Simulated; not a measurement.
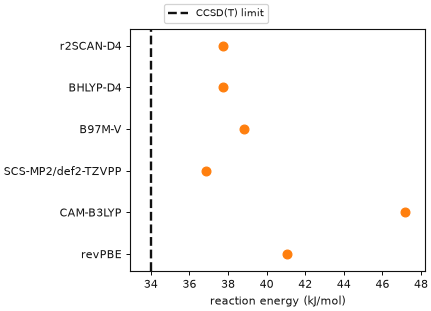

Electronic reaction energy of CH₅ClSi (C[SiH2]Cl) + GaH₃S ([SH][GaH2]) → CH₇GaSSi (C[SiH2][S][GaH2]) + HCl (Cl) (SMILES in brackets) at several levels (functionals in def2-TZVPP unless a basis is named), isolated molecules at PBE0-D4 triple-zeta geometries, minima by their frequencies, no zero-point or thermal terms. The line is frozen-core CCSD(T) at the basis limit (MP2 extrapolated from triple and quadruple zeta, plus CCSD(T) less MP2 in a smaller set). No dispersion term is added to CAM-B3LYP and revPBE. The distance of SCS-MP2/def2-TZVPP to the limit includes basis error.

> What do zero-point energy and temperature add?

Zero-point change −3.6 kJ/mol; at 298.15 K and 1 bar the CCSD(T) limit plus thermal terms gives an enthalpy of reaction of 33.7 and a free energy of 38.5 kJ/mol (harmonic PBE0-D4 modes, ideal gas).

> What range do the values span, the line included?

From 34.0 kJ/mol (CCSD(T) limit) to 47.2 kJ/mol (CAM-B3LYP).

Caveats: no scalar relativity up to krypton; outer-core shells are correlated without core-valence functions, which makes the correlated values less sure; one conformer of each flexible molecule.
